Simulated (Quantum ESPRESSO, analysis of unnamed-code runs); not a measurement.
**Si (Fd-3m):B_Si (−1), modes by finite differences (Quantum ESPRESSO)**

Aim: the highest vibrational modes at B_Si in Si (Fd-3m), charge −1, from forces under small displacements. Model: a cell of 64 host atoms with 1 Si taken out and 1 B put in.

Main program and level: Quantum ESPRESSO 7.5; Quantum ESPRESSO plane-wave DFT, PBE, GBRV 1.5 PBE potentials; relaxation and finite-displacement force constants of a defect supercell.

## 1. Starting point

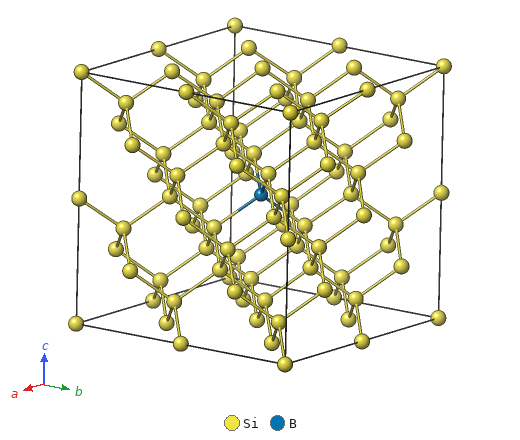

The starting structure, seen from a free direction (silicon yellow, boron blue). Bonds to atoms that aren't drawn are left out. Some periodic images of atoms are drawn too.

The cell holds 64 atoms: 63 Si and 1 B. Cell: a = 10.936 Å, b = 10.936 Å, c = 10.936 Å, α = 90.0°, β = 90.0°, γ = 90.0°. It derives from Si. Nearest the centre at fractional (0.500, 0.500, 0.500): B57 at 0.04 Å, Si16 at 2.35 Å, Si23 at 2.36 Å, Si38 at 2.38 Å, Si61 at 2.40 Å, Si59 at 3.84 Å, Si50 at 3.84 Å, Si27 at 3.85 Å. The cell carries charge −1.

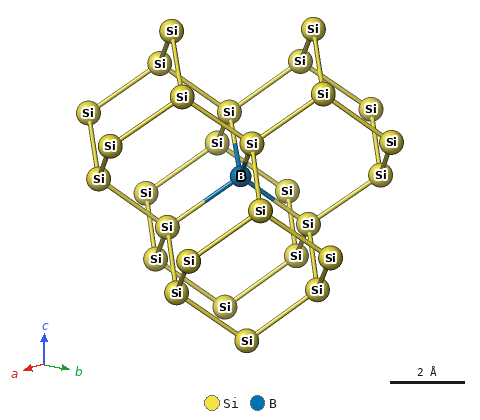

The atoms within 5 Å of the centre.

The host's cell was relaxed beforehand at this level; the supercell's shortest repeat is 10.9 Å, and it is sampled at the zone centre.

## 2. Relaxation

Harmonic modes want a structure without forces; the start is slightly displaced and has no symmetry.

pw.in

```
&CONTROL
  calculation = 'relax'
  prefix = 'pwscf'
  outdir = './tmp'
  pseudo_dir = './pseudo'
  tprnfor = .true.
  disk_io = 'low'
  nstep = 90
  forc_conv_thr = 0.00047
  etot_conv_thr = 0.0001
/
&SYSTEM
  ibrav = 0
  nat = 64
  ntyp = 2
  ecutwfc = 45
  ecutrho = 360
  nbnd = 136
  occupations = 'smearing'
  smearing = 'fd'
  degauss = 0.00073499
  tot_charge = -1
  nosym = .true.
/
&ELECTRONS
  conv_thr = 6d-08
  electron_maxstep = 100
  mixing_beta = 0.5
/
&IONS
  ion_dynamics = 'bfgs'
/
ATOMIC_SPECIES
Si    28.0850 si_pbe_v1.uspp.F.UPF
B     10.8100 b_pbe_v1.4.uspp.F.UPF
CELL_PARAMETERS angstrom
  10.9364689377    0.0000000000    0.0000000000
   0.0000000000   10.9364689377    0.0000000000
   0.0000000000    0.0000000000   10.9364689377
ATOMIC_POSITIONS crystal
Si    -0.0010998954   -0.0018164350   -0.0003406423
Si     0.0005766650    0.2515581536    0.2501504687
Si     0.2492420122   -0.0010763717    0.2510269482
Si     0.2522421995    0.2503741182   -0.0016915816
Si     0.1236856838    0.1271945188    0.1252782650
Si     0.1226242768    0.3748852058    0.3734045683
Si     0.3741368950    0.1243306718    0.3740216494
Si     0.3757589906    0.3749134739    0.1241915609
Si     0.0005618420    0.0011381946    0.4977464984
Si    -0.0003521202    0.2486548482    0.7497625076
Si     0.2482314876    0.0000283781    0.7499480375
Si     0.2495825832    0.2485627082    0.4994566020
Si     0.1235031793    0.1231412528    0.6253083066
Si     0.1234784624    0.3766051288    0.8759828414
Si     0.3722598788    0.1253732405    0.8734889319
Si     0.3750453399    0.3750598438    0.6222727535
Si    -0.0003201525    0.4996491692    0.0013194394
Si    -0.0016204227    0.7510122672    0.2484926953
Si     0.2495456154    0.4988472424    0.2519870188
Si     0.2507793371    0.7533352618    0.0008804255
Si     0.1261589564    0.6261530452    0.1241679972
Si     0.1249039519    0.8768521365    0.3744561077
Si     0.3752589495    0.6249708908    0.3758355757
Si     0.3744995065    0.8747910269    0.1253324402
Si     0.0001413022    0.4988136398    0.5012286183
Si    -0.0017809421    0.7483526005    0.7482409883
Si     0.2513262584    0.4995054048    0.7486681674
Si     0.2484418809    0.7505776057    0.4985532250
Si     0.1232552711    0.6258421270    0.6233586461
Si     0.1245577574    0.8749907262    0.8743891968
Si     0.3749258070    0.6268362053    0.8742910498
Si     0.3732727874    0.8724807970    0.6247191514
Si     0.4995168591    0.0003635875   -0.0006367383
Si     0.4993435197    0.2490106737    0.2492871194
Si     0.7502197602   -0.0005216758    0.2501377618
Si     0.7526075883    0.2506571383   -0.0021616984
Si     0.6273776361    0.1254770420    0.1237087972
Si     0.6262440701    0.3750242157    0.3741561922
Si     0.8741311059    0.1236374508    0.3750659980
Si     0.8764659439    0.3745541722    0.1255771846
Si     0.5025725571   -0.0016658813    0.5003532068
Si     0.4995797040    0.2485471690    0.7485929912
Si     0.7499790355    0.0005950688    0.7492708938
Si     0.7500745998    0.2509905510    0.5004067509
Si     0.6261914314    0.1256328308    0.6256693280
Si     0.6275053343    0.3758547163    0.8751775772
Si     0.8759737290    0.1237393687    0.8745368183
Si     0.8760879483    0.3758651605    0.6271236677
Si     0.5000143644    0.4979943328    0.0026707618
Si     0.5014989657    0.7485478803    0.2518870218
Si     0.7500444423    0.4975120917    0.2494234603
Si     0.7493020089    0.7521819403   -0.0010863680
Si     0.6246521491    0.6246204065    0.1244802169
Si     0.6237462945    0.8753004904    0.3764768999
Si     0.8758558215    0.6237278813    0.3734229612
Si     0.8751631791    0.8740308844    0.1241356913
B      0.4976962017    0.5026752121    0.5012571962
Si     0.4986642297    0.7512456629    0.7518412988
Si     0.7467225893    0.4992470905    0.7494678723
Si     0.7508891185    0.7498334031    0.4996839501
Si     0.6249199403    0.6275419435    0.6279625382
Si     0.6242801702    0.8737296028    0.8786929924
Si     0.8736562235    0.6242135460    0.8750501737
Si     0.8756628002    0.8764113818    0.6255362479
K_POINTS gamma
```

Command:

```
> OMP_NUM_THREADS=1 mpirun -n 4 pw.x -in pw.in > pw.out
```

The log of the run:

```text
[shortened: banners, details of potentials and solvers, and blank lines are left out]
     gamma-point specific algorithms are used
     bravais-lattice index     =            0
     lattice parameter (alat)  =      20.6669  a.u.
     unit-cell volume          =    8827.3017 (a.u.)^3
     number of atoms/cell      =           64
     number of atomic types    =            2
     number of electrons       =       256.00
     number of Kohn-Sham states=          136
     kinetic-energy cutoff     =      45.0000  Ry
     charge density cutoff     =     360.0000  Ry
     scf convergence threshold =      6.0E-08
     mixing beta               =       0.5000
     number of iterations used =            8  plain     mixing
     energy convergence thresh.=      1.0E-04
     force convergence thresh. =      4.7E-04
     Exchange-correlation=  SLA  PW   PBX  PBC
                           (   1   4   3   4   0   0   0)
     nstep                     =           90
     crystal axes: (cart. coord. in units of alat)
               a(1) = (   1.000000   0.000000   0.000000 )
               a(2) = (   0.000000   1.000000   0.000000 )
               a(3) = (   0.000000   0.000000   1.000000 )
     PseudoPot. # 1 for Si read from file:
     si_pbe_v1.uspp.F.UPF
     Pseudo is Ultrasoft + core correction, Zval =  4.0
[...]
PseudoPot. # 2 for B  read from file:
     b_pbe_v1.4.uspp.F.UPF
     Pseudo is Ultrasoft + core correction, Zval =  3.0
     atomic species   valence    mass     pseudopotential
     Si                4.00    28.08500     Si( 1.00)
     B                 3.00    10.81000     B ( 1.00)
     No symmetry found
     site n.     atom                  positions (alat units)
         1        Si     tau(   1) = (  -0.0010999  -0.0018164  -0.0003406  )
         2        Si     tau(   2) = (   0.0005767   0.2515582   0.2501505  )
         3        Si     tau(   3) = (   0.2492420  -0.0010764   0.2510269  )
         4        Si     tau(   4) = (   0.2522422   0.2503741  -0.0016916  )
[...]
number of k points=     1  Fermi-Dirac smearing, width (Ry)=  0.0007
                       cart. coord. in units 2pi/alat
        k(    1) = (   0.0000000   0.0000000   0.0000000), wk =   2.0000000
     Dense  grid:   509179 G-vectors     FFT dimensions: ( 125, 125, 125)
     Smooth grid:   180047 G-vectors     FFT dimensions: (  90,  90,  90)
     starting charge     254.9574, renormalised to     256.0000
     Self-consistent Calculation
     iteration #  1     ecut=    45.00 Ry     beta= 0.50
     total energy              =    -609.79596879 Ry
     estimated scf accuracy    <       2.04964891 Ry
     iteration #  2     ecut=    45.00 Ry     beta= 0.50
     total energy              =    -609.74257199 Ry
     estimated scf accuracy    <       0.63864144 Ry
     iteration #  3     ecut=    45.00 Ry     beta= 0.50
     total energy              =    -609.80443400 Ry
     estimated scf accuracy    <       0.53852033 Ry
[...]
estimated scf accuracy    <       0.00000080 Ry
[... 123 further cycles ...]
     iteration #  5     ecut=    45.00 Ry     beta= 0.50
     total energy              =    -610.00001980 Ry
     estimated scf accuracy    <       0.00000001 Ry
     iteration #  6     ecut=    45.00 Ry     beta= 0.50
     total energy              =    -610.00001980 Ry
     estimated scf accuracy    <          1.4E-09 Ry
     iteration #  7     ecut=    45.00 Ry     beta= 0.50
     End of self-consistent calculation
          k = 0.0000 0.0000 0.0000 ( 22513 PWs)   bands (ev):
    -5.8340  -4.7767  -4.7764  -4.7705  -4.7704  -4.7702  -4.7664  -3.8674
    -3.8671  -3.8669  -3.8421  -3.8418  -3.8306  -3.8305  -3.8302  -3.8059
    -3.7987  -3.7984  -3.7981  -3.5298  -3.5296  -3.5295  -3.5097  -1.7829
    -1.7812  -1.7809  -1.7806  -1.7777  -1.7776  -1.6441  -1.6440  -1.6438
[...]
the Fermi energy is     6.3858 ev
!    total energy              =    -610.00001980 Ry
     estimated scf accuracy    <          1.6E-10 Ry
     smearing contrib. (-TS)   =      -0.00000000 Ry
     internal energy E=F+TS    =    -610.00001980 Ry
     The total energy is F=E-TS. E is the sum of the following terms:
     one-electron contribution =     156.38992179 Ry
     hartree contribution      =      37.77410881 Ry
     xc contribution           =    -274.39288779 Ry
     ewald contribution        =    -529.77116261 Ry
     convergence has been achieved in   7 iterations
     Forces acting on atoms (cartesian axes, Ry/au):
     atom    1 type  1   force =    -0.00009286   -0.00002454   -0.00002974
     atom    2 type  1   force =     0.00014449   -0.00008008   -0.00013111
     atom    3 type  1   force =    -0.00028206    0.00016879   -0.00020504
     atom    4 type  1   force =    -0.00023765   -0.00025856    0.00023601
[...]
Total force =     0.002273     Total SCF correction =     0.000021
     Energy error            =      1.1E-05 Ry
     Gradient error          =      4.8E-04 Ry/Bohr
     number of scf cycles    =  16
     number of bfgs steps    =  15
     energy             old  =    -610.0000085753 Ry
     energy             new  =    -610.0000197981 Ry
     CASE: energy            _new < energy            _old
     new trust radius        =       0.0017438715 bohr
     new conv_thr            =       0.0000000006 Ry
ATOMIC_POSITIONS (crystal)
Si              -0.0000982022       -0.0002054430       -0.0000459282
Si              -0.0003532469        0.2502313690        0.2501558833
Si               0.2502886534       -0.0002526865        0.2502293738
Si               0.2501813164        0.2505029794       -0.0004562910
[...]
Self-consistent Calculation
     iteration #  1     ecut=    45.00 Ry     beta= 0.50
     total energy              =    -610.00002788 Ry
     estimated scf accuracy    <       0.00000194 Ry
     iteration #  2     ecut=    45.00 Ry     beta= 0.50
     total energy              =    -610.00002803 Ry
     estimated scf accuracy    <       0.00000052 Ry
     iteration #  3     ecut=    45.00 Ry     beta= 0.50
     total energy              =    -610.00002807 Ry
     estimated scf accuracy    <       0.00000037 Ry
[...]
estimated scf accuracy    <       0.00000006 Ry
     iteration #  5     ecut=    45.00 Ry     beta= 0.50
     total energy              =    -610.00002814 Ry
     estimated scf accuracy    <          3.8E-09 Ry
     iteration #  6     ecut=    45.00 Ry     beta= 0.50
     total energy              =    -610.00002814 Ry
     estimated scf accuracy    <          1.0E-09 Ry
     iteration #  7     ecut=    45.00 Ry     beta= 0.50
     End of self-consistent calculation
          k = 0.0000 0.0000 0.0000 ( 22513 PWs)   bands (ev):
    -5.8341  -4.7769  -4.7766  -4.7706  -4.7705  -4.7703  -4.7661  -3.8675
    -3.8672  -3.8669  -3.8424  -3.8422  -3.8306  -3.8305  -3.8303  -3.8053
    -3.7989  -3.7986  -3.7982  -3.5294  -3.5293  -3.5291  -3.5098  -1.7830
    -1.7813  -1.7810  -1.7808  -1.7780  -1.7779  -1.6442  -1.6442  -1.6440
[...]
the Fermi energy is     6.3856 ev
!    total energy              =    -610.00002814 Ry
     estimated scf accuracy    <          3.7E-10 Ry
     smearing contrib. (-TS)   =      -0.00000000 Ry
     internal energy E=F+TS    =    -610.00002814 Ry
     The total energy is F=E-TS. E is the sum of the following terms:
     one-electron contribution =     156.39161810 Ry
     hartree contribution      =      37.77320395 Ry
     xc contribution           =    -274.39298153 Ry
     ewald contribution        =    -529.77186866 Ry
     convergence has been achieved in   7 iterations
     Forces acting on atoms (cartesian axes, Ry/au):
     atom    1 type  1   force =    -0.00006924    0.00000251   -0.00001540
     atom    2 type  1   force =     0.00004602   -0.00009383   -0.00008036
     atom    3 type  1   force =    -0.00024873    0.00020018   -0.00025224
     atom    4 type  1   force =    -0.00021633   -0.00018445    0.00026164
[...]
Total force =     0.002207     Total SCF correction =     0.000037
     Energy error            =      8.3E-06 Ry
     Gradient error          =      4.6E-04 Ry/Bohr
     bfgs converged in  17 scf cycles and  16 bfgs steps
     (criteria: energy <  1.0E-04 Ry, force <  4.7E-04 Ry/Bohr)
     End of BFGS Geometry Optimization
     Final energy             =    -610.0000281404 Ry
Begin final coordinates
ATOMIC_POSITIONS (crystal)
Si              -0.0000982022       -0.0002054430       -0.0000459282
Si              -0.0003532469        0.2502313690        0.2501558833
Si               0.2502886534       -0.0002526865        0.2502293738
Si               0.2501813164        0.2505029794       -0.0004562910
[...]
End final coordinates
   JOB DONE.
```

Wall time 14 min (4 MPI ranks of Arm Neoverse V1, shared host); peak memory 3.6 GiB.

Step by step:

| step | energy less that of the first step (eV) |
| --- | --- |
| 0 | 0.0000 |
| 1 | -0.5057 |
| 2 | -0.8978 |
| 3 | -1.2830 |
| 4 | -1.4797 |
| 5 | -1.5276 |
| 6 | -1.5634 |
| 7 | -1.5984 |
| 8 | -1.6124 |
| 9 | -1.6141 |
| 10 | -1.6158 |
| 11 | -1.6171 |
| 12 | -1.6174 |
| 13 | -1.6177 |
| 14 | -1.6180 |
| 15 | -1.6182 |
| 16 | -1.6183 |

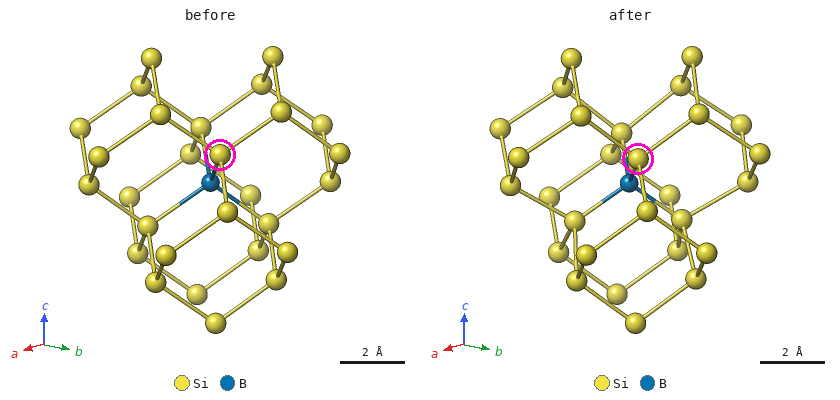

Before and after: the atoms that start within 5 Å of the centre. Si61, which moves most, is ringed if it is among them.

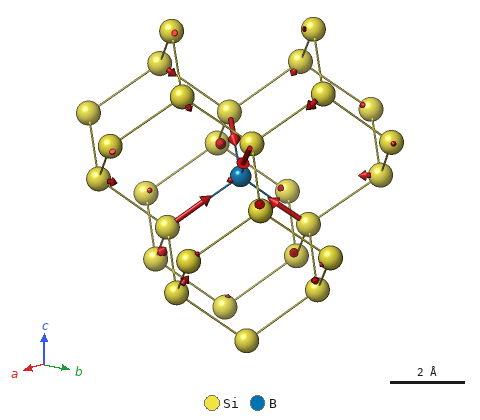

Displacements in the relaxation near the centre, exaggerated; the longest in the cell stands for 0.30 Å.

The atoms that moved most (Å):

| atom | dx | dy | dz | length |
| --- | --- | --- | --- | --- |
| Si61 | -0.156 | -0.181 | -0.188 | 0.304 |
| Si38 | -0.171 | 0.156 | 0.164 | 0.284 |
| Si23 | 0.149 | -0.154 | 0.145 | 0.259 |
| Si16 | 0.153 | 0.155 | -0.127 | 0.252 |
| Si58 | 0.025 | -0.063 | -0.070 | 0.097 |
| Si12 | 0.055 | 0.064 | 0.017 | 0.086 |
| Si34 | 0.020 | 0.060 | 0.058 | 0.086 |
| Si28 | 0.063 | -0.055 | 0.000 | 0.083 |

First to last step the energy falls by 1.618 eV; the largest move, 0.30 Å, is that of Si61.

## 3. Displaced atoms

Forces at +u and −u give one row of force constants by a central difference; the threshold is tighter, since small differences of forces are read.

5 atoms, the light atom and those nearest to it (Si16, Si23, Si38, B57 and Si61) are moved by ±0.015 Å along x, y and z, one at a time: 30 runs. The first:

pw.in

```
&CONTROL
  calculation = 'scf'
  prefix = 'pwscf'
  outdir = './tmp'
  pseudo_dir = './pseudo'
  tprnfor = .true.
  disk_io = 'low'
/
&SYSTEM
  ibrav = 0
  nat = 64
  ntyp = 2
  ecutwfc = 45
  ecutrho = 360
  nbnd = 136
  occupations = 'smearing'
  smearing = 'fd'
  degauss = 0.00073499
  tot_charge = -1
  nosym = .true.
/
&ELECTRONS
  conv_thr = 1d-09
  electron_maxstep = 100
  mixing_beta = 0.5
  startingpot = 'file'
  startingwfc = 'file'
/
ATOMIC_SPECIES
Si    28.0850 si_pbe_v1.uspp.F.UPF
B     10.8100 b_pbe_v1.4.uspp.F.UPF
CELL_PARAMETERS angstrom
  10.9364689377    0.0000000000    0.0000000000
   0.0000000000   10.9364689377    0.0000000000
   0.0000000000    0.0000000000   10.9364689377
ATOMIC_POSITIONS crystal
Si    -0.0000982022   -0.0002054430   -0.0000459282
Si    -0.0003532469    0.2502313690    0.2501558833
[... 13 atom lines left out ...]
Si     0.3904331128    0.3892416389    0.6106884890
[... 6 atom lines left out ...]
Si     0.3888526340    0.6108623935    0.3890628755
[... 14 atom lines left out ...]
Si     0.6106384319    0.3893303921    0.3891771076
[... 18 atom lines left out ...]
B      0.4998155167    0.5002021159    0.4999449957
[... 1 atom line left out ...]
Si     0.7450756808    0.5011132975    0.7454616800
[... 1 atom line left out ...]
Si     0.6106328858    0.6109620604    0.6107924044
[... 2 atom lines left out ...]
Si     0.8729970017    0.8731154706    0.6242228189
K_POINTS gamma
```

The log of the run:

```text
[shortened: banners, details of potentials and solvers, and blank lines are left out]
[banner, memory and clock lines left out]
     gamma-point specific algorithms are used
     bravais-lattice index     =            0
     lattice parameter (alat)  =      20.6669  a.u.
     unit-cell volume          =    8827.3017 (a.u.)^3
     number of atoms/cell      =           64
     number of atomic types    =            2
     number of electrons       =       256.00
     number of Kohn-Sham states=          136
     kinetic-energy cutoff     =      45.0000  Ry
     charge density cutoff     =     360.0000  Ry
     scf convergence threshold =      1.0E-09
     mixing beta               =       0.5000
     number of iterations used =            8  plain     mixing
     Exchange-correlation=  SLA  PW   PBX  PBC
                           (   1   4   3   4   0   0   0)
     crystal axes: (cart. coord. in units of alat)
               a(1) = (   1.000000   0.000000   0.000000 )
[...]
The initial density is read from file :
     ./tmp/pwscf.save/charge-density
     Self-consistent Calculation
     iteration #  1     ecut=    45.00 Ry     beta= 0.50
     total energy              =    -609.99880838 Ry
     estimated scf accuracy    <       0.00306255 Ry
     iteration #  2     ecut=    45.00 Ry     beta= 0.50
[...]
total energy              =    -609.99992885 Ry
     estimated scf accuracy    <          2.1E-09 Ry
     iteration # 11     ecut=    45.00 Ry     beta= 0.50
[...]
k = 0.0000 0.0000 0.0000 ( 22513 PWs)   bands (ev):
    -5.8340  -4.7771  -4.7763  -4.7712  -4.7701  -4.7692  -4.7666  -3.8681
[...]
the Fermi energy is     6.3859 ev
!    total energy              =    -609.99992885 Ry
     estimated scf accuracy    <          3.7E-10 Ry
[...]
convergence has been achieved in  11 iterations
     Forces acting on atoms (cartesian axes, Ry/au):
     atom    1 type  1   force =    -0.00008066    0.00003035   -0.00004359
[...]
Total force =     0.008556     Total SCF correction =     0.000038
```

The job ended after 59 s (4 MPI ranks; peak memory 2.8 GiB).

Force on B57 when it is itself moved (eV/Å):

| move | Fx | Fy | Fz |
| --- | --- | --- | --- |
| −x | 0.1765 | -0.0026 | -0.0013 |
| +x | -0.1813 | -0.0029 | -0.0015 |
| −y | -0.0023 | 0.1761 | -0.0013 |
| +y | -0.0026 | -0.1816 | -0.0015 |
| −z | -0.0023 | -0.0027 | 0.1774 |
| +z | -0.0025 | -0.0028 | -0.1802 |

The 30 runs took 30 min together.

## 4. The modes

The force constants among the moved atoms are symmetrised, corrected on the diagonal by the sum over all atoms, weighted by the masses and diagonalised.

Frequencies (cm⁻¹): 251, 251, 251, 326, 326, 326, 348, 348, 348, 353, 353, 370, 594, 594, 594.

The highest, neighbours within 1.3 cm⁻¹ together:

| mode (cm⁻¹) | modes | mostly on | share |
| --- | --- | --- | --- |
| 594 | 3 | B57 | 0.82 |
| 370 | 1 | 4 Si atoms | 1.00 |
| 353 | 2 | 4 Si atoms | 1.00 |
| 348 | 3 | 4 Si atoms | 1.00 |
| 326 | 3 | 4 Si atoms | 1.00 |

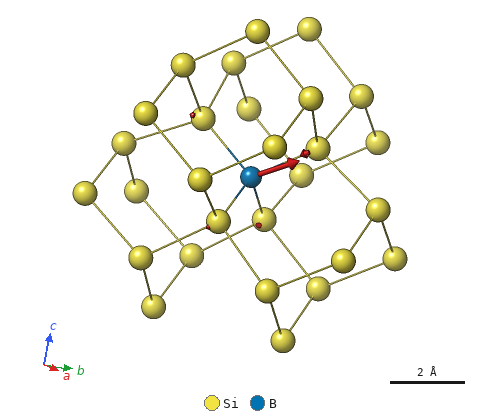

Displacements in the mode at 594 cm⁻¹; arrows are exaggerated.

With one mass changed (modes that lie mostly on that atom and can be followed):

| atom | new mass (u) | mode (cm⁻¹) | with the new mass (cm⁻¹) | old over new |
| --- | --- | --- | --- | --- |
| B57 | 10.013 | 594 | 613 | 0.969 |
| B57 | 10.013 | 594 | 613 | 0.969 |
| B57 | 10.013 | 594 | 613 | 0.969 |

## 5. Outcome

```
atoms displaced      : 5
highest modes        : 594 (3 modes), 370, 353 (2 modes), 348 (3 modes) cm⁻¹
highest mode lies on : B57, share 0.82
```

The highest mode lies at 594 cm⁻¹, with a share of 0.82 on B57. In the relaxed cell the nearest neighbours of B57 are Si61 at 2.10 Å, Si16 at 2.10 Å and Si38 at 2.10 Å. A mass of 10.01 u on B57 moves the 594 cm⁻¹ mode to 613 cm⁻¹, a ratio of 0.969 against 0.962 for the atom alone on a fixed wall. The host's spectrum isn't part of this session; modes inside it are discrete here only because the other atoms are held. The runs told in this session's steps took 44 min of wall time together, on 4 MPI ranks. Limits: harmonic modes at zero temperature, one cell at the zone centre, and PBE's own bond lengths, which move frequencies by a few per cent; hydrogen in a bridge or a short hydrogen bond is strongly anharmonic, and modes on the outer displaced atoms depend on the cut.

[Logs are printed without paths, hosts, clocks, repeated set-up lines and the standing remarks that a program may print on its own settings, such as how far it seeks lower states.]

[Hosts, paths, dates, database ids (printed as entryN), source tags and the programs' standing remarks are cut or masked in the printed files.]
